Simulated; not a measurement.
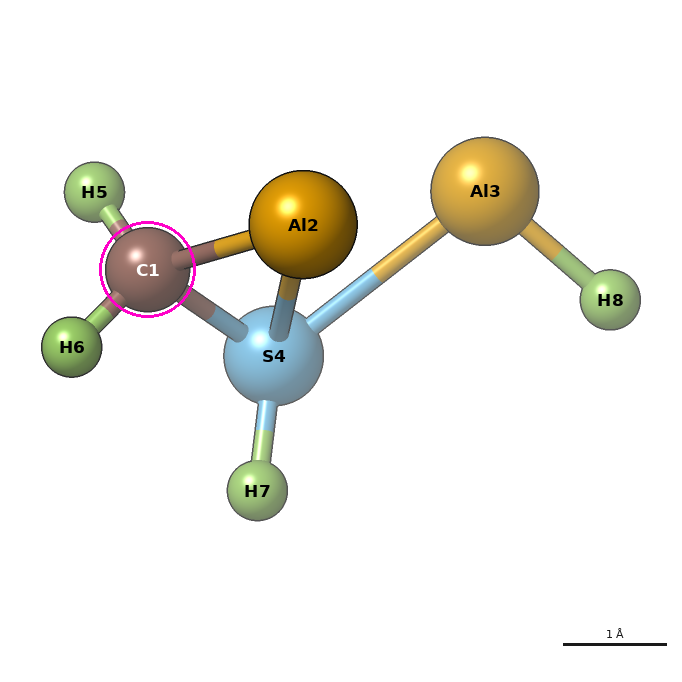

Orthographic view. Distant atoms are faded towards the background colour. Computed geometry: PBE-D4/def2-SVP optimisation. No frequency run is at hand to confirm it as a minimum.

Name the neighbours of the circled atom.

The circled atom is C1; it is bonded to Al2, S4, H5, H6.

Which two atoms are farthest apart in space?

H6 and H8, 5.40 Å.

What is the shortest path along bonds from the circled atom to H8?

C1–S4–Al3–H8, 3 bonds; through space the two are 4.60 Å apart.

Which atom is nearest the viewer?

Al2, 1.6 Å in front of the mean position.

Run time: the run behind this (8 atoms in its input) took 29 s of wall time on 2 threads of Intel Xeon Platinum 8259CL. The host was shared, and the program was a development build.
